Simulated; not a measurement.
# Gate voltage at the highest density: 2H-MoTe2 under 1T-HgBrI, AA'

A layer charged from two gates alike needs a voltage that grows with the carrier density; the slope is e over the total capacitance.

How it was computed: unnamed code, plane waves with PAW datasets (the program's set soft_2), LDA; isolated slab, charged sheets 5 Å from the outer atoms behind model barriers, atoms held, Fermi-Dirac smearing of 0.05 eV. The voltage is that of the gates (their mean) against the layer's Fermi level, from the uncharged case, which has a gap of 0.39 eV.

| run | added electrons (10¹³ per cm²) | gate voltage (V) |
| --- | --- | --- |
| run 1 | 1.00 | 0.50 |
| run 2 | 3.00 | 1.27 |
| run 3 | 10.00 | ? |

Q: Estimate the withheld value from the rows shown.

Two rows fix a line: slope = (1.27 − 0.50) / (3.00 − 1.00) = 0.3850, intercept 0.1150. The capacitance is 1.602/0.3850 = 4.16 µF/cm², against 3.54 µF/cm² for plates 5 Å apart in vacuum on both sides; it is the larger, as where the added charge has its centre outside the outer atoms (not examined here). The intercept is mostly the shift of the Fermi level from inside the gap to the band edge. At 10.00 it gives 0.3850 × 10.00 + 0.1150 = 3.97 V, beyond the rows fitted. Rounding of the rows alone allows about ±0.040 V there; two rows can't show whether the line holds.

The run itself gives 3.79 V: a miss of −0.18 V, or 4.7 % of the value. The capacitance rises towards the highest density.

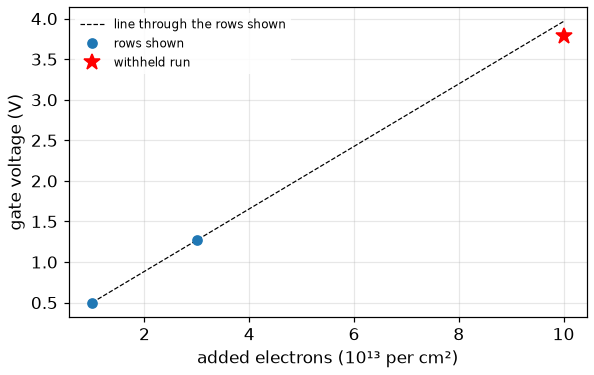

The fit and the withheld run.

Caveats: The gates are model sheets, not atoms, and low densities sample few k-points. Spin-orbit coupling is left out, which changes the bands of elements this heavy.

Measured cost of this study's runs, whether or not they are used above (LDA, HgTe2MoIBr, 6 atoms, cutoff 420 eV), all on 4 threads of Intel Xeon Platinum 8124M at 3.00GHz (Skylake/Cascade Lake), shared host:

| run | charge | k-mesh | wall time |
| --- | --- | --- | --- |
| cell relaxation | 0 | 12×12×1 | 2.2 min |
| SCF, bands and DOS | 0 | 36×36×1 | 3.1 min |
| SCF | -0.011792 | 36×36×1 | 3.1 min |
| SCF | +0.011792 | 36×36×1 | 3.1 min |
| SCF | -0.035374 | 36×36×1 | 3.2 min |
| SCF | +0.035374 | 36×36×1 | 3 min |
| SCF, bands and DOS | -0.117914 | 36×36×1 | 3.6 min |
| SCF, bands and DOS | +0.117914 | 36×36×1 | 3.3 min |
| relaxation of atoms | +0.117914 | 18×18×1 | 2.1 min |
| relaxation of atoms | -0.117914 | 18×18×1 | 2.7 min |
